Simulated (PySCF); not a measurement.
# Run report: AlHCl2, NMR shielding calculation

The run: NMR shielding calculation of AlHCl2 (16603-84-2), SMILES [Cl][AlH][Cl]. Method and program: GIAO PBE0/pcSseg-1 NMR shielding, non-relativistic, gas phase (PySCF 2.14.0).

The geometry comes from this level: PBE0-D3(BJ)/ma-def2-SVP. Figures and captions count atoms from 1; the log counts them from 0 in places.

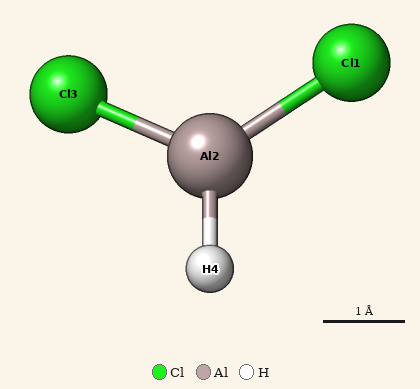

*The structure as given in the input (ball-and-stick view, seen at a tilt; atoms are numbered from 1 in the order of the input). Sticks mark near contacts.*

Input
```
{"job": {"kind": "nmr", "xc": "PBE0", "basis": "pcSseg-1", "pop": false}, "charge": 0, "multiplicity": 1}
Cl    -1.788455    -0.945842    -0.005093
Al     0.003794     0.152888    -0.013256
Cl     1.819997    -0.905137     0.015562
H     -0.013156     1.717688    -0.039956
```

The first line tells a small driver script what to run in PySCF; the rest is the geometry in Å.

Launch command:
```bash
OMP_NUM_THREADS=1 python <driver script> task.json out
```

Log
```
coarse grid: 5496 points
cycle   1  E = -1163.0492260010  dE =  6.885e-02  |g| = 3.351e-01  |ddm| = 1.858e+00
cycle   2  E = -1163.0413675007  dE =  7.859e-03  |g| = 4.062e-01  |ddm| = 8.733e-01
cycle   3  E = -1163.0850293353  dE = -4.366e-02  |g| = 1.749e-02  |ddm| = 4.566e-01
cycle   4  E = -1163.0850853839  dE = -5.605e-05  |g| = 5.314e-03  |ddm| = 2.076e-02
cycle   5  E = -1163.0850927361  dE = -7.352e-06  |g| = 1.330e-03  |ddm| = 6.789e-03
final grid: 40760 points
cycle   6  E = -1163.0978038354  dE = -1.087e-05  |g| = 3.786e-03  |ddm| = 7.638e-03
cycle   7  E = -1163.0978037076  dE =  1.278e-07  |g| = 3.003e-03  |ddm| = 5.531e-03
cycle   8  E = -1163.0978054644  dE = -1.757e-06  |g| = 4.670e-04  |ddm| = 3.405e-03
cycle   9  E = -1163.0978055261  dE = -6.166e-08  |g| = 3.865e-05  |ddm| = 5.377e-04
cycle  10  E = -1163.0978055264  dE = -3.286e-10  |g| = 7.452e-06  |ddm| = 4.737e-05
```

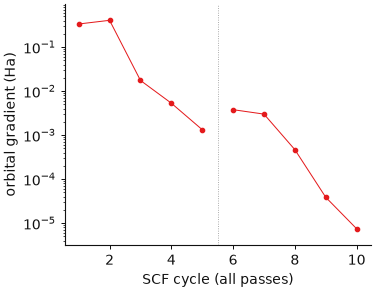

*Convergence of the self-consistent field: orbital gradient against the SCF cycle. The dotted line marks the change from a coarse to the final integration grid.*

The first 5 cycles use a coarse grid, the final grid takes over at cycle 6, and the field converges after 10 cycles in all.

```
converged SCF energy = -1163.0978055264

GIAO shielding tensors (ppm)
atom      isotropic    diamagn.    paramagn.     s11        s22        s33       span
  0 Cl     870.140    1148.369    -278.229    703.832    881.935   1024.653    320.820
  1 Al     382.461     793.537    -411.076    357.876    373.180    416.328     58.452
  2 Cl     870.069    1148.366    -278.297    703.745    881.903   1024.559    320.814
  3 H       26.449      27.215      -0.767     22.266     24.343     32.737     10.471
```

Summary

```json
{"quantity": "outcome", "value": "converged"}
{"quantity": "total energy", "value": "−1163.097806 hartree"}
{"quantity": "HOMO", "value": "−9.42 eV"}
{"quantity": "LUMO", "value": "−1.64 eV"}
{"quantity": "dipole moment", "value": "1.43 D"}
{"quantity": "isotropic shielding, Cl", "value": "870.1 to 870.1 ppm"}
{"quantity": "isotropic shielding, Al", "value": "382.5 ppm"}
{"quantity": "isotropic shielding, H", "value": "26.4 ppm"}
{"quantity": "hardware", "value": "1 CPU thread, shared host"}
{"quantity": "wall time", "value": "2.5 s"}
{"quantity": "peak memory", "value": "0.36 GiB"}
```

Hardware: one thread of Intel Xeon Platinum 8259CL. The machine was shared with other jobs.
